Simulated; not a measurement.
# Density of states of glassy 52SiO₂-24B₂O₃-12Na₂O-12CaO (mol %)

Glassy 52SiO₂-24B₂O₃-12Na₂O-12CaO (mol %). The cell has 84 atoms. It was melted and quenched with a classical force field, then relaxed with the functional used here. Computed with PBE (a plane-wave cutoff of 420 eV and the Γ point alone). The curves show what each element contributes.

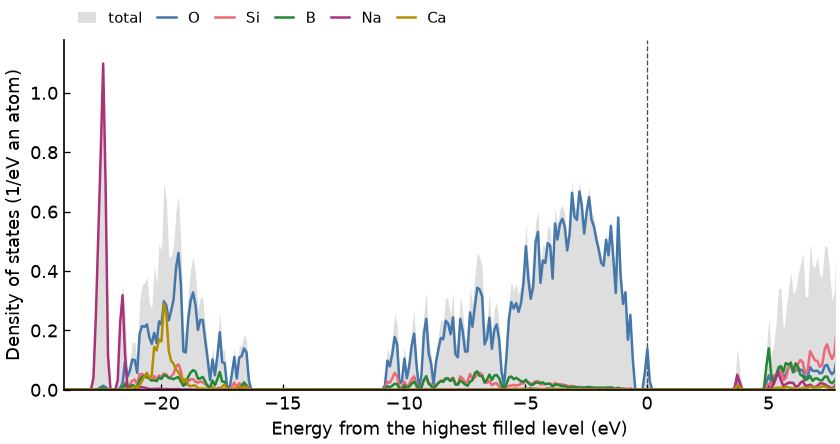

Filled and empty levels are 3.7 eV apart. Only the Γ point was run; other k-points may narrow this a little. The uppermost 1.5 eV of filled states are almost all O p. Above the gap the curves fall short of the total, since atomic orbitals describe the empty states only in part. The lone peak at 3.7 eV is a single level: the Γ point catches only the bottom of that band, and more k-points would fill the empty stretch above it. Gaps from PBE are as a rule too small. This cell is one sample of the disorder; single levels at the edges of the gap, and with them its width, differ from sample to sample.

The run (SCF and DOS, PBE, Na6Ca3Si13B12O50, 84 atoms, k-mesh 1×1×1, cutoff 420 eV) took 12 s on 4 threads of Arm Neoverse V2, shared host.
